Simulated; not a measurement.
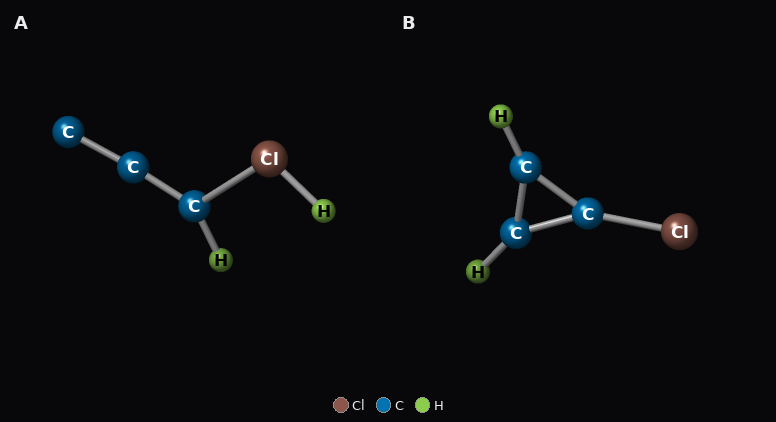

2 stationary structures of one formula. Charge +1, singlet. Geometries: PBE0-D4/def2-TZVP. Electronic energies: RHF-CCSD(T) (frozen core)/def2-TZVPP, without zero-point energy. No frequency run is at hand to confirm each as a minimum.

### Which structure is the most stable?

B is lowest (C2v); A lies 437.7 kJ/mol above it (Cs).

Give E(B) − E(A) in kJ/mol at these levels too: RHF-CCSD(T) (frozen core)/def2-TZVPP; r2SCAN-D4/def2-TZVPP; PBE0-D4/def2-TZVP; B3LYP-D4/def2-TZVPP; PBE0-D4/def2-TZVPP; PBE-D4/def2-TZVPP; ωB97M-V/def2-TZVPP.

```csv
level,E(B) − E(A) (kJ/mol)
RHF-CCSD(T) (frozen core)/def2-TZVPP,−437.7
r2SCAN-D4/def2-TZVPP,−454.2
PBE0-D4/def2-TZVP,−480.2
B3LYP-D4/def2-TZVPP,−436.7
PBE0-D4/def2-TZVPP,−478.6
PBE-D4/def2-TZVPP,−439.2
ωB97M-V/def2-TZVPP,−462.0
```

Cost: 14 timed runs behind this (inputs of 6 atoms) took 1.5 to 28 s of wall time each (median 3.2 s), on 2 threads of Arm Neoverse V2. The hosts were shared, and the program was a development build.
